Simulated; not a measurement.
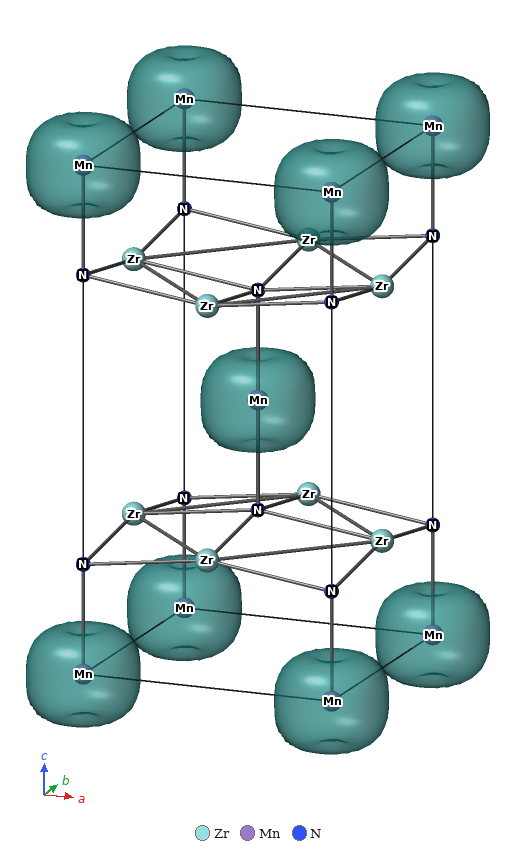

*Zr2MnN2. Isosurfaces of the spin density at +0.15 (teal) and −0.15 e/Å³ (pink), seen slightly off an axis. Sticks mark near contacts.*

Space group I4/mmm; a generated structure, not necessarily the stable one; changed on purpose from its base cell (volume × 1.06, shape and atoms relaxed); spin-polarised.

All numbers below come from DFT PBE, scalar-relativistic, plane waves, PAW.

The density is the valence pseudo-density of a PAW calculation; it isn't the true density close to the nuclei.

> Describe the spin distribution.

The largest spin moments sit on Mn: +2.6 μB (×2) in one cell of 10 atoms: parallel main moments, as the calculation's own cell holds one site of this kind. The cell of the calculation (5 atoms) carries 3.1 μB of net spin moment. Only one sign reaches the isovalue.

Cost: the PBE fixed-volume relaxation behind this (5 atoms in its input) took 4.2 min of wall time on one thread of Intel Xeon Platinum 8375C (Ice Lake), with a peak memory of 0.76 GiB. The host was shared, and the program was a development build.
